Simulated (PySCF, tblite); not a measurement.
# C₆H₅Cl₂F, a complex of two parts: infrared bands, NMR shifts, interaction energy and core binding energies

Wanted: the infrared bands, NMR shifts, interaction energy and core binding energies for `Clc1ccccc1` with `FCl`.

Computed with tblite 0.8.0 and PySCF 2.14.0; each step states its level. No surroundings beyond the atoms listed, unless a continuum is named. Atoms count from 0, parts from 1.

## 1. Starting point

14 atoms, charge 0, multiplicity 1; geometry: rigid parts in contact. Parts: 1 = atoms 0–11, `Clc1ccccc1`, charge 0; 2 = atoms 12–13, `FCl`, charge 0.

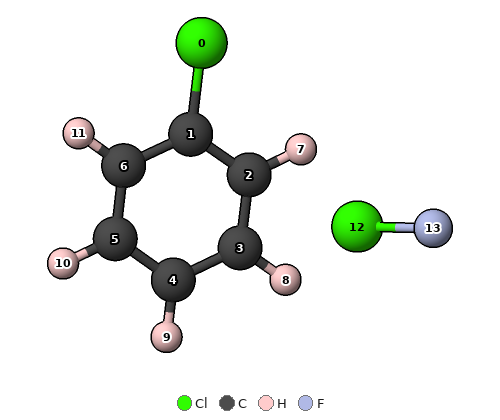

The starting geometry (chlorine green, carbon dark grey, hydrogen pink, fluorine light blue), atoms numbered.

## 2. Docking the parts with GFN2-xTB

What the job is given:

```
{"job": {"kind": "dock", "xc": "GFN2-xTB", "basis": "xTB"}, "charge": 0, "multiplicity": 1, "parts": [{"atoms": "0-11", "charge": 0, "multiplicity": 1}, {"atoms": "12-13", "charge": 0, "multiplicity": 1}]}
Cl     3.017066     0.447897    -0.015422
C      1.305432     0.193822    -0.004237
C      0.454355     1.285986     0.038741
C     -0.913795     1.075600     0.041081
C     -1.424165    -0.211216     0.003650
C     -0.562461    -1.294517    -0.034740
C      0.807615    -1.098388    -0.039689
H      0.860511     2.284884     0.068387
H     -1.581780     1.923236     0.071992
H     -2.492052    -0.369941     0.003357
H     -0.955286    -2.299850    -0.061161
H      1.484560    -1.937514    -0.071961
Cl    -0.173212     2.822260    -2.314847
F     -0.061046     4.017995    -3.491381
```

Level: GFN2-xTB search for minima from random contacts, gas phase.

The run is started by

```console
$ OMP_NUM_THREADS=1 python cluster_run.py task.json out
```

This one command runs all jobs of the session in turn.

Standard output:

```text
step      E/eV     max force
  0    -793.32190    0.307
  1    -793.32432    0.154
  2    -793.32561    0.112
  3    -793.32605    0.102
  4    -793.32753    0.125
  5    -793.32871    0.105
  6    -793.32949    0.098
  7    -793.33004    0.088
  8    -793.33077    0.099
  9    -793.33170    0.110
 10    -793.33255    0.077
 11    -793.33323    0.075
 12    -793.33403    0.094
 13    -793.33516    0.142
 14    -793.33665    0.157
 15    -793.33847    0.122
 16    -793.34057    0.120
 17    -793.34284    0.105
 18    -793.34473    0.090
 19    -793.34566    0.090
 20    -793.34633    0.067
 21    -793.34743    0.087
 22    -793.34863    0.131
 23    -793.34981    0.118
 24    -793.35115    0.148
 25    -793.35289    0.112
 26    -793.35429    0.104
 27    -793.35571    0.104
 28    -793.35709    0.088
 29    -793.35844    0.122
 30    -793.35958    0.081
 31    -793.36081    0.198
 32    -793.36224    0.137
 33    -793.36485    0.119
 34    -793.36563    0.089
 35    -793.36755    0.074
 36    -793.36937    0.088
 37    -793.37138    0.119
 38    -793.37471    0.163
 39    -793.37955    0.181
 40    -793.38463    0.171
 41    -793.38885    0.184
 42    -793.39243    0.162
 43    -793.39655    0.191
 44    -793.40337    0.181
 45    -793.40895    0.143
 46    -793.41197    0.103
 47    -793.41375    0.116
 48    -793.41546    0.110
 49    -793.41709    0.114
 50    -793.41866    0.090
 51    -793.42045    0.106
 52    -793.42143    0.088
 53    -793.42225    0.075
 54    -793.42279    0.065
 55    -793.42320    0.047
 56    -793.42354    0.038
 57    -793.42381    0.035
 58    -793.42400    0.038
 59    -793.42419    0.043
 60    -793.42435    0.039
 61    -793.42446    0.026
 62    -793.42453    0.020
 63    -793.42460    0.027
 64    -793.42469    0.026
 65    -793.42479    0.024
 66    -793.42484    0.015

distinct minima (kcal/mol above the one taken): 0.00 -1.76
by PBE0-D3(BJ)/def2-SVP single points: 0.00 0.93
binding energy -4.213 kcal/mol
```

Step by step: (not every step is listed)

```csv
step,energy from step 0 (eV),largest force (eV/Å)
0,0.0000,0.3070
2,-0.0037,0.1118
4,-0.0056,0.1248
6,-0.0076,0.0979
8,-0.0089,0.0995
10,-0.0106,0.0770
12,-0.0121,0.0941
14,-0.0147,0.1568
16,-0.0187,0.1202
20,-0.0244,0.0668
24,-0.0292,0.1486
28,-0.0352,0.0885
32,-0.0403,0.1377
36,-0.0475,0.0874
40,-0.0627,0.1712
44,-0.0815,0.1812
48,-0.0936,0.1101
52,-0.0995,0.0880
56,-0.1016,0.0384
58,-0.1021,0.0377
60,-0.1024,0.0388
62,-0.1026,0.0197
64,-0.1028,0.0256
66,-0.1029,0.0146
```

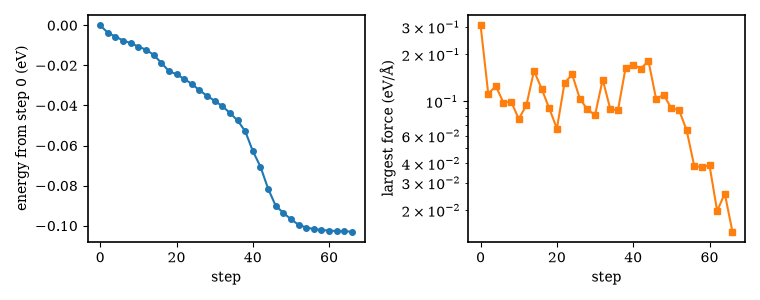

Energy and force, step by step.

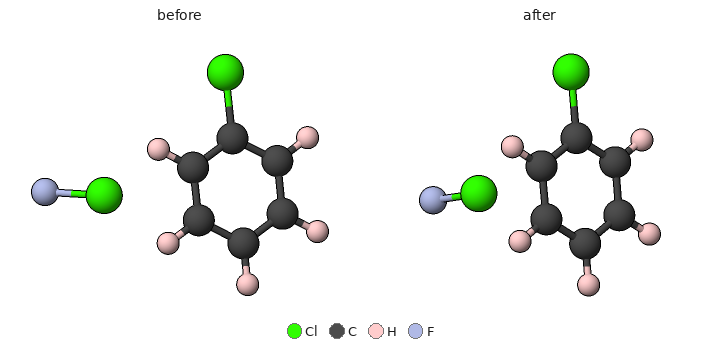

The geometry before (left) and after (right).

Distances of close pairs at the start and the end, largest changes first:

```csv
bond,before (Å),after (Å),change (Å)
Cl12–F13,1.681,1.725,+0.044
C2–C3,1.384,1.391,+0.007
C1–C2,1.385,1.391,+0.006
Cl0–C1,1.730,1.726,-0.004
C5–C6,1.384,1.386,+0.002
C3–C4,1.385,1.386,+0.001
C4–H9,1.080,1.079,-0.001
C4–C5,1.385,1.384,-0.001
```

Contacts between the parts in the structure taken on (a selection, picked against the atoms' radii; other short pairs can be missing):

```
    atoms  distance (Å)  kind (by distance and angle)  angle (°)
C2···Cl12          2.59  inside the van der Waals sum          –
```

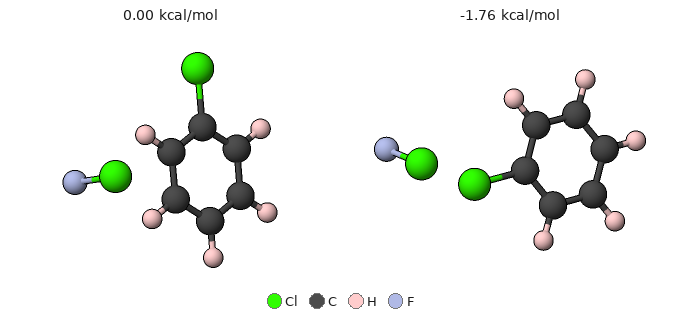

The minima found from 4 starts, with xTB energies counted from the one taken on, which the DFT single points put lowest.

## 3. Infrared spectrum: GFN2-xTB

What the job is given:

```
{"job": {"kind": "ir", "xc": "GFN2-xTB", "basis": "xTB"}, "charge": 0, "multiplicity": 1, "parts": [{"atoms": "0-11", "charge": 0, "multiplicity": 1}, {"atoms": "12-13", "charge": 0, "multiplicity": 1}]}
Cl     3.024554     0.562465     0.081729
C      1.314839     0.329177     0.027056
C      0.470500     1.395424     0.319837
C     -0.906214     1.197847     0.291282
C     -1.428220    -0.042245    -0.041863
C     -0.575577    -1.089208    -0.344580
C      0.798661    -0.910365    -0.310401
H      0.887114     2.347373     0.610857
H     -1.565107     2.015348     0.540628
H     -2.496617    -0.188130    -0.066878
H     -0.977320    -2.055780    -0.606605
H      1.465558    -1.726878    -0.537309
Cl    -0.084768     2.180212    -2.085869
F     -0.161661     2.825015    -3.684112
```

Method: GFN2-xTB harmonic vibrations, gas phase.

Standard output:

```text
mode    cm-1     km/mol
  1      23.2      0.33
  2      50.8      1.14
  3      84.4      3.87
  4     115.2      2.91
  5     133.5     13.09
  6     185.2      9.00
  7     276.1      0.15
  8     372.4      1.78
  9     390.2      1.88
 10     449.7      0.71
 11     571.4    224.08
 12     583.7      5.12
 13     646.4      1.43
 14     685.3      3.23
 15     756.5     32.89
 16     878.8      0.32
 17     896.9      1.26
 18     927.6      0.16
 19     929.2      0.17
 20     964.3     14.82
 21    1074.9      0.88
 22    1101.9     21.29
 23    1107.2      5.86
 24    1176.6      0.20
 25    1186.6      0.96
 26    1264.2      1.29
 27    1318.0      1.00
 28    1419.8      3.28
 29    1439.9     29.29
 30    1571.3     36.47
 31    1578.2      5.16
 32    3092.1      3.30
 33    3095.0      8.40
 34    3101.8     17.08
 35    3107.3     20.26
 36    3111.8      5.60
```

The strongest bands and the atoms that carry them:

| cm⁻¹ | km/mol | atoms |
| --- | --- | --- |
| 571 | 224.1 | F13 66 %, Cl12 29 % |
| 756 | 32.9 | H9 24 %, H10 18 %, H8 15 %, H11 13 % |
| 1102 | 21.3 | C1 36 %, H11 20 %, C2 13 % |
| 1440 | 29.3 | C2 17 %, C6 13 %, C1 11 %, C3 11 % |
| 1571 | 36.5 | C5 28 %, C3 21 %, C2 20 %, C6 16 % |
| 3107 | 20.3 | H11 44 %, H9 30 %, H8 14 % |

Strongest bands of the parts alone (cm⁻¹, km/mol): part 1: 752 (33), 1584 (36), 3096 (66); part 2: 665 (75).

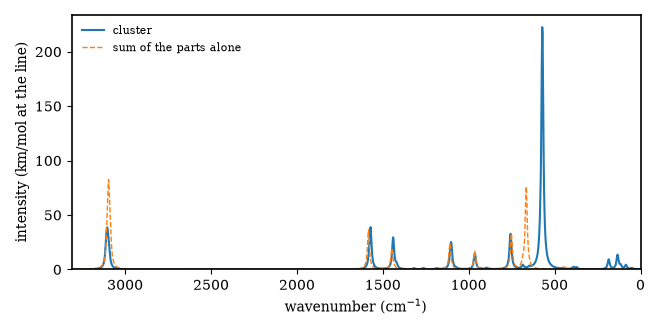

Infrared spectrum, unscaled, lines 14 cm⁻¹ wide, with the parts alone dashed.

On forming the cluster at 298.15 K and 1 atm (harmonic, kcal/mol): zero-point energy +0.44, all enthalpy terms beyond the electronic energy +0.81, −TΔS +8.79.

## 4. NMR shieldings: PBE0/pcSseg-1

Same as in step 3 but for these lines:

```diff
@@ -1,2 +1,2 @@
-{"job": {"kind": "ir", "xc": "GFN2-xTB", "basis": "xTB"}, "charge": 0, "multiplicity": 1, "parts": [{"atoms": "0-11", "charge": 0, "multiplicity": 1}, {"atoms": "12-13", "charge": 0, "multiplicity": 1}]}
+{"job": {"kind": "nmr", "xc": "PBE0", "basis": "pcSseg-1"}, "charge": 0, "multiplicity": 1, "parts": [{"atoms": "0-11", "charge": 0, "multiplicity": 1}, {"atoms": "12-13", "charge": 0, "multiplicity": 1}]}
 Cl     3.024554     0.562465     0.081729
```

With the program's defaults for keys left out, this is: GIAO PBE0/pcSseg-1 NMR shielding, non-relativistic, gas phase.

Standard output:

```text
coarse grid: 13952 points
cycle   1  E = -1250.9340867406  dE =  1.350e+00  |g| = 5.170e-01  |ddm| = 3.800e+00
cycle   2  E = -1250.8185579230  dE =  1.155e-01  |g| = 9.640e-01  |ddm| = 1.082e+00
cycle   3  E = -1250.9901153787  dE = -1.716e-01  |g| = 1.103e-01  |ddm| = 7.080e-01
cycle   4  E = -1250.9923673762  dE = -2.252e-03  |g| = 5.268e-02  |ddm| = 1.521e-01
cycle   5  E = -1250.9929371762  dE = -5.698e-04  |g| = 1.792e-02  |ddm| = 6.406e-02
cycle   6  E = -1250.9930189016  dE = -8.173e-05  |g| = 4.851e-03  |ddm| = 2.360e-02
cycle   7  E = -1250.9930242321  dE = -5.330e-06  |g| = 2.014e-03  |ddm| = 6.880e-03
final grid: 129208 points
cycle   8  E = -1251.0487676489  dE = -3.212e-05  |g| = 8.433e-03  |ddm| = 4.353e-02
cycle   9  E = -1251.0487494673  dE =  1.818e-05  |g| = 1.170e-02  |ddm| = 2.383e-02
cycle  10  E = -1251.0487849027  dE = -3.544e-05  |g| = 2.381e-03  |ddm| = 1.515e-02
cycle  11  E = -1251.0487859637  dE = -1.061e-06  |g| = 6.856e-04  |ddm| = 2.244e-03
cycle  12  E = -1251.0487860546  dE = -9.089e-08  |g| = 1.222e-04  |ddm| = 6.163e-04
cycle  13  E = -1251.0487860572  dE = -2.601e-09  |g| = 6.215e-05  |ddm| = 1.569e-04
cycle  14  E = -1251.0487860582  dE = -9.436e-10  |g| = 1.270e-05  |ddm| = 7.070e-05
converged SCF energy = -1251.0487860582

GIAO shielding tensors (ppm)
atom      isotropic    diamagn.    paramagn.     s11        s22        s33       span
  0 Cl     686.311    1145.326    -459.015    507.645    577.300    973.988    466.343
  1 C       34.929     253.465    -218.536    -65.879     42.350    128.317    194.196
  2 C       59.139     249.896    -190.757    -32.076     46.278    163.216    195.291
  3 C       50.380     253.046    -202.666    -56.484     29.717    177.908    234.392
  4 C       54.101     251.538    -197.437    -53.914     34.156    182.060    235.974
  5 C       47.524     252.526    -205.002    -64.062     30.755    175.880    239.942
  6 C       49.840     248.687    -198.847    -50.230     39.664    160.086    210.316
  7 H       24.623      31.003      -6.380     21.486     24.352     28.029      6.543
  8 H       24.203      30.280      -6.077     21.928     24.004     26.676      4.748
  9 H       24.063      29.855      -5.792     21.057     24.454     26.679      5.622
 10 H       23.885      29.660      -5.775     20.657     24.380     26.619      5.962
 11 H       23.923      29.746      -5.823     19.803     23.239     28.728      8.925
 12 Cl    -341.611    1140.059   -1481.671  -1189.530  -1031.847   1196.543   2386.073
 13 F      404.096     470.923     -66.828    299.390    402.208    510.688    211.298

== part 1 alone, relaxed ==
coarse grid: 11240 points
cycle   1  E = -691.2974009982  dE =  1.234e+00  |g| = 3.383e-01  |ddm| = 3.551e+00
cycle   2  E = -691.2860432001  dE =  1.136e-02  |g| = 4.128e-01  |ddm| = 7.819e-01
cycle   3  E = -691.3264493538  dE = -4.041e-02  |g| = 8.754e-02  |ddm| = 4.147e-01
cycle   4  E = -691.3284162990  dE = -1.967e-03  |g| = 3.159e-02  |ddm| = 1.313e-01
cycle   5  E = -691.3286632094  dE = -2.469e-04  |g| = 9.313e-03  |ddm| = 4.212e-02
cycle   6  E = -691.3286840336  dE = -2.082e-05  |g| = 1.324e-03  |ddm| = 1.121e-02
cycle   7  E = -691.3286843318  dE = -2.981e-07  |g| = 5.596e-04  |ddm| = 1.512e-03
final grid: 105856 points
cycle   8  E = -691.3689498878  dE = -2.728e-05  |g| = 6.983e-03  |ddm| = 4.254e-02
cycle   9  E = -691.3689465775  dE =  3.310e-06  |g| = 7.724e-03  |ddm| = 1.738e-02
cycle  10  E = -691.3689622237  dE = -1.565e-05  |g| = 9.121e-04  |ddm| = 9.661e-03
cycle  11  E = -691.3689623685  dE = -1.448e-07  |g| = 2.441e-04  |ddm| = 1.136e-03
cycle  12  E = -691.3689623808  dE = -1.230e-08  |g| = 8.920e-05  |ddm| = 2.856e-04
cycle  13  E = -691.3689623829  dE = -2.133e-09  |g| = 2.160e-05  |ddm| = 1.197e-04
cycle  14  E = -691.3689623830  dE = -1.068e-10  |g| = 7.980e-06  |ddm| = 2.612e-05
converged SCF energy = -691.3689623830

GIAO shielding tensors (ppm)
atom      isotropic    diamagn.    paramagn.     s11        s22        s33       span
  0 Cl     711.294    1145.725    -434.431    548.139    579.650   1006.094    457.955
  1 C       40.770     254.918    -214.149    -58.848     55.361    125.796    184.644
  2 C       52.007     249.308    -197.301    -47.434     44.313    159.142    206.576
  3 C       51.770     253.515    -201.745    -57.726     37.837    175.198    232.925
  4 C       55.361     252.851    -197.489    -54.097     39.394    180.788    234.885
  5 C       51.734     253.540    -201.806    -57.877     37.918    175.162    233.038
  6 C       52.037     249.311    -197.273    -47.403     44.324    159.191    206.594
  7 H       24.093      30.295      -6.202     19.896     23.417     28.968      9.072
  8 H       24.113      30.154      -6.041     20.739     24.630     26.970      6.231
  9 H       24.243      30.398      -6.155     21.092     24.848     26.790      5.698
 10 H       24.112      30.162      -6.050     20.739     24.623     26.972      6.233
 11 H       24.098      30.300      -6.202     19.897     23.430     28.967      9.070

== part 2 alone, relaxed ==
coarse grid: 2712 points
cycle   1  E = -559.6423508460  dE =  8.501e-02  |g| = 3.356e-01  |ddm| = 1.313e+00
cycle   2  E = -559.6074659507  dE =  3.488e-02  |g| = 5.663e-01  |ddm| = 4.569e-01
cycle   3  E = -559.6610118448  dE = -5.355e-02  |g| = 5.854e-02  |ddm| = 3.102e-01
cycle   4  E = -559.6615879938  dE = -5.761e-04  |g| = 1.068e-02  |ddm| = 3.682e-02
cycle   5  E = -559.6616108778  dE = -2.288e-05  |g| = 1.644e-03  |ddm| = 8.571e-03
cycle   6  E = -559.6616113660  dE = -4.883e-07  |g| = 1.538e-04  |ddm| = 1.449e-03
final grid: 23352 points
cycle   7  E = -559.6774579123  dE = -8.660e-06  |g| = 2.577e-03  |ddm| = 4.712e-03
cycle   8  E = -559.6774574201  dE =  4.922e-07  |g| = 2.597e-03  |ddm| = 3.067e-03
cycle   9  E = -559.6774583472  dE = -9.271e-07  |g| = 1.139e-03  |ddm| = 2.022e-03
cycle  10  E = -559.6774585501  dE = -2.028e-07  |g| = 5.079e-05  |ddm| = 5.119e-04
cycle  11  E = -559.6774585506  dE = -5.001e-10  |g| = 1.177e-05  |ddm| = 6.079e-05
converged SCF energy = -559.6774585506

GIAO shielding tensors (ppm)
atom      isotropic    diamagn.    paramagn.     s11        s22        s33       span
  0 Cl    -693.404    1140.959   -1834.363  -1616.632  -1616.630   1153.051   2769.683
  1 F      615.465     468.906     146.558    492.111    677.141    677.142    185.032
```

It took 56 s on 1 thread of Arm Neoverse V1, shared host; peak memory 0.86 GiB.

The references, computed at this level on geometries of the same kind, shield at (ppm): $^{1}$H TMS 31.72, $^{13}$C TMS 186.9, $^{19}$F CFCl3 170.9, $^{35}$Cl HCl 950. Their shielding less the atom's gives the shift. The references are single molecules in the gas phase, so shifts against H2O, NH3, PH3, H3PO4 or CFCl3 are not on the usual liquid scales and can be off by tens of ppm.

| atoms | environment | σ (ppm) | δ (ppm) |
| --- | --- | --- | --- |
| C1 | carbon bonded to 2 C, Cl | 34.9 | 152.0 |
| C5 | carbon bonded to 2 C, H | 47.5 | 139.4 |
| C6 | carbon bonded to 2 C, H | 49.8 | 137.1 |
| C3 | carbon bonded to 2 C, H | 50.4 | 136.5 |
| C4 | carbon bonded to 2 C, H | 54.1 | 132.8 |
| C2 | carbon bonded to 2 C, H | 59.1 | 127.8 |
| H10 | hydrogen on a carbon bonded to 2 C | 23.89 | 7.83 |
| H11 | hydrogen on a carbon bonded to 2 C | 23.92 | 7.79 |
| H9 | hydrogen on a carbon bonded to 2 C | 24.06 | 7.65 |
| H8 | hydrogen on a carbon bonded to 2 C | 24.20 | 7.51 |
| H7 | hydrogen on a carbon bonded to 2 C | 24.62 | 7.09 |
| Cl12 | chlorine bonded to F | -342 | 1291 |
| Cl0 | chlorine bonded to C | 686 | 263 |
| F13 | fluorine bonded to Cl | 404.1 | -233.1 |

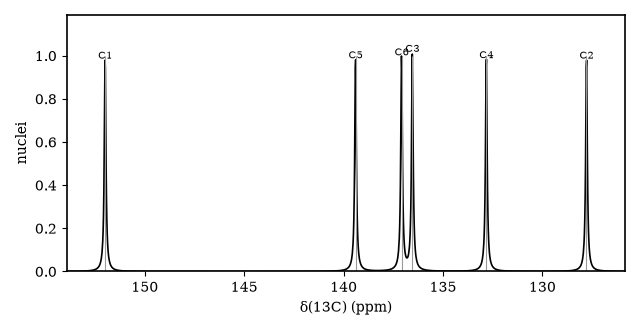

$^{13}$C lines at the computed shifts, without couplings. Lines are broadened to a width of 0.10 ppm (Lorentzian).

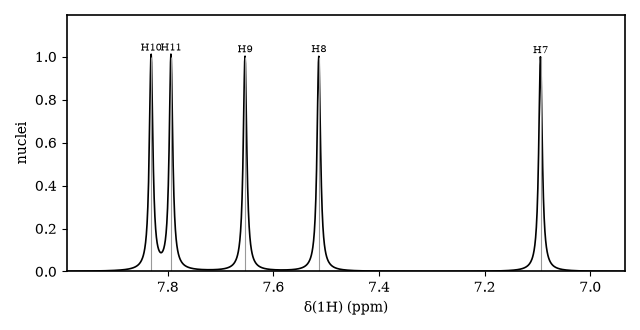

$^{1}$H lines at the computed shifts, without couplings. Lines are broadened to a width of 0.01 ppm (Lorentzian).

Charges from the same density, by scheme (e):

```csv
atoms,Mulliken,IAO,Hirshfeld,ESP fit
Cl0,-0.06,-0.01,-0.01,-0.04
C1,-0.17,0.00,0.02,-0.15
C2,-0.10,-0.17,-0.06,0.03
C3,-0.09,-0.13,-0.03,-0.20
C4,-0.03,-0.15,-0.04,-0.08
C5,-0.07,-0.13,-0.03,-0.21
C6,0.05,-0.15,-0.05,0.07
Cl12,0.27,0.24,0.08,0.01
F13,-0.34,-0.34,-0.16,-0.15
```

Hirshfeld charges:

Cl0 -0.01; C1 0.02; C2 -0.06; C3 -0.03; C4 -0.04; C5 -0.03; C6 -0.05; H7 0.05; H8 0.06; H9 0.06; H10 0.06; H11 0.06; Cl12 0.08; F13 -0.16

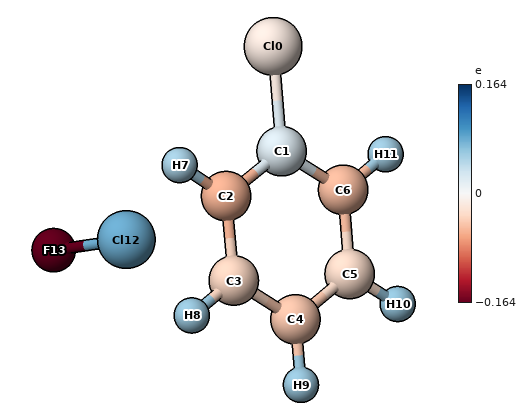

Hirshfeld charges, as colours on the atoms.

Mayer bond orders: Cl0–C1 1.11, C1–C2 1.29, C2–C3 1.38, C3–C4 1.40, C4–C5 1.45, C5–C6 1.41, C6–C1 1.38, Cl12–F13 0.80.

Ring of atoms C1, C2, C3, C4, C5, C6: NICS(0) -8.4, NICS(1) -10.9, NICS(1)zz -28.8 ppm (means of both faces).

What binding changes (parts relaxed alone, same level, their own basis):

| atom | σ alone (ppm) | σ in the cluster | shift on binding (ppm) |
| --- | --- | --- | --- |
| Cl12 | -693.40 | -341.61 | -351.79 |
| F13 | 615.46 | 404.10 | +211.37 |
| Cl0 | 711.29 | 686.31 | +24.98 |
| C2 | 52.01 | 59.14 | -7.13 |
| C1 | 40.77 | 34.93 | +5.84 |
| H7 | 24.09 | 24.62 | -0.53 |
| H10 | 24.11 | 23.89 | +0.23 |
| H9 | 24.24 | 24.06 | +0.18 |
| H11 | 24.10 | 23.92 | +0.17 |

[end of part 1 of 4]
